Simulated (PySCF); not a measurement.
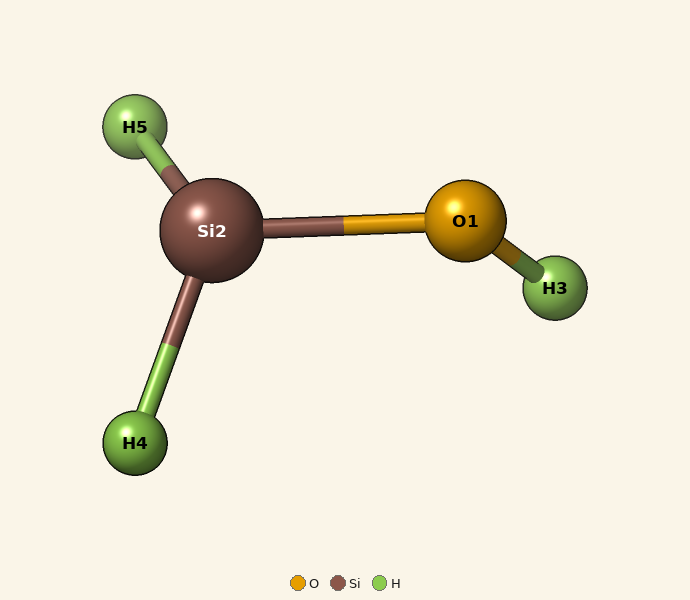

State: neutral, doublet. The computed structure is the end point of a GFN2-xTB optimisation. No frequency run is at hand to confirm it as a minimum. Method: UKS B3LYP, pcH-1 on H O Si, non-relativistic (PySCF 2.14.0). Fermi-contact and spin-dipolar terms alone, no spin-orbit part.

> Which nucleus has the largest dipolar (anisotropic) hyperfine coupling?

29Si at Si2: principal values −167.2, 83.6, 83.6 MHz.

List the isotropic and dipolar parts for the nuclei with the largest dipolar parts, one of each equivalent set.

```
atom  isotope  a_iso (MHz)  dipolar part (MHz)
 Si2     29Si       −613.7  −167.2, 83.6, 83.6
  O1      17O        −81.6     −10.7, 4.9, 5.8
  H4       1H         75.6      −9.5, 1.0, 8.5
  H3       1H         67.3     −4.5, −3.7, 8.2
```

The geometry is semi-empirical. Around Si such bond lengths and angles can be off by a tenth of an ångström or more and by several degrees, and values that hang on the shape move with them.

Cost: the PySCF run behind this (5 atoms in its input) took 7.8 s of wall time on one thread of Arm Neoverse V1, with a peak memory of 0.28 GiB. The host was shared with other jobs.
